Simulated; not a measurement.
Consider 1T-TaSTe monolayer.

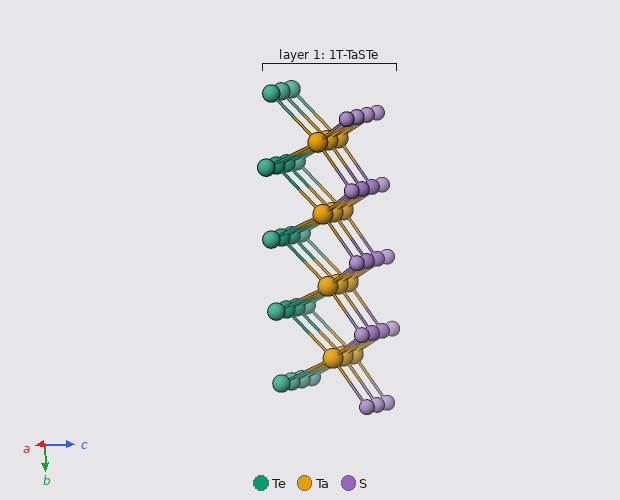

The structure (tellurium teal, tantalum orange, sulfur purple). 2×3×1 cells are drawn. Some periodic images of atoms are drawn too.

The cell holds 3 atoms: 1 Te, 1 Ta and 1 S. Cell: a = 3.497 Å, b = 3.497 Å, c = 36.758 Å, α = 90.0°, β = 90.0°, γ = 120.0°. Vacuum lies along c.

```xyz
3
Lattice="3.4974 0.0000 0.0000 -1.7487 3.0288 0.0000 0.0000 0.0000 36.7584" Properties=species:S:1:pos:R:3
Te    1.7487    1.0096   16.7000
Ta    0.0000    0.0000   18.6451
S     0.0000    2.0192   20.0584
```

Computed with an electronic-structure code: plane-wave DFT, PBE-D3(BJ), built-in PAW. Run with cutoff 420 eV, 42×42×1 k-mesh, Fermi-Dirac occupations, smearing width 0.02585 eV, 1 layers, stack 1T-TaSTe monolayer, gates one, above, added electrons 0, PAW set soft 2, distance from the layer to a gate 6 Å. The first relaxation ran with spin and lost its moment, and the later runs have none; other magnetic states were not tried. Spin-orbit coupling is left out, which matters for the bands of elements this heavy.

Q: What does the calculation give for the density of states against energy?

An odd count of 35 valence electrons without spin polarisation leaves states at the Fermi level. The most distinct maxima of the density of states lie at -2.73, -2.46, 0.04, 1.05 and 1.12 eV, the highest at -2.73 eV.

The density of states has structure finer than the step of the table below, so its rows give means over 0.25 eV, whole bins alone (the curve runs from -3 to 1.99 eV). Peaks (eV: height): -2.730: 7.54, -2.460: 3.80, -2.250: 3.02, 0.040: 3.59, 0.260: 3.20, 1.050: 5.75, 1.120: 5.30.

The density of states by energy, zero at the Fermi level; means over each step:

```tsv
energy (eV)	density of states (states/eV a cell)
-2.75	3.66
-2.50	3.03
-2.25	2.33
-2.00	1.03
-1.75	0.920
-1.50	0.979
-1.25	1.24
-1.00	0.828
-0.75	1.10
-0.50	1.24
-0.25	1.57
0.00	2.49
0.25	1.80
0.50	0.474
0.75	0.434
1.00	2.70
1.25	3.01
1.50	1.88
1.75	2.16
```

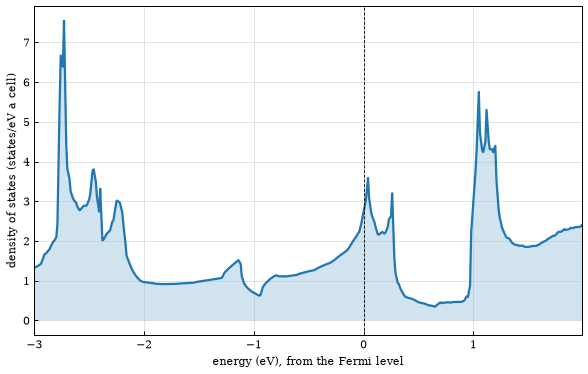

Density of states against energy.

Wall times in the study that this comes from, which may hold more runs than are used here (TaTeS, 3 atoms, cutoff 420 eV), all on 4 threads of Arm Neoverse V1, shared host:

| run | level | charge | k-mesh | wall time |
| --- | --- | --- | --- | --- |
| cell relaxation | PBE-D3(BJ), spin-polarised | 0 | 12×12×1 | 97 s |
| SCF, bands and DOS | PBE-D3(BJ) | 0 | 42×42×1 | 62 s |
| SCF | PBE-D3(BJ) | -0.010593 | 42×42×1 | 64 s |
| SCF | PBE-D3(BJ) | -0.021186 | 42×42×1 | 61 s |
| SCF | PBE-D3(BJ) | -0.042371 | 42×42×1 | 62 s |
| SCF | PBE-D3(BJ) | -0.07415 | 42×42×1 | 60 s |
| SCF | PBE-D3(BJ) | -0.116521 | 42×42×1 | 63 s |
| SCF, bands and DOS | PBE-D3(BJ) | +0.021186 | 42×42×1 | 70 s |
| SCF, bands and DOS | PBE-D3(BJ) | +0.063557 | 42×42×1 | 71 s |
| SCF (altered settings) | PBE-D3(BJ) | -0.010593 | 42×42×1 | 3.4 min |
| SCF (altered settings) | PBE-D3(BJ) | -0.010593 | 52×52×1 | 92 s |

[Logs are printed without paths, hosts, clocks, repeated set-up lines and the standing remarks that a program may print on its own settings, such as how far it seeks lower states.]

[Hosts, paths, dates, database ids (printed as entryN), source tags and the programs' standing remarks are cut or masked in the printed files.]

[Maps of the electrostatic potential energy from the program leave out the sawtooth potential of an applied field or a dipole correction, so their vacuum need not be flat; planar profiles and work functions include it.]
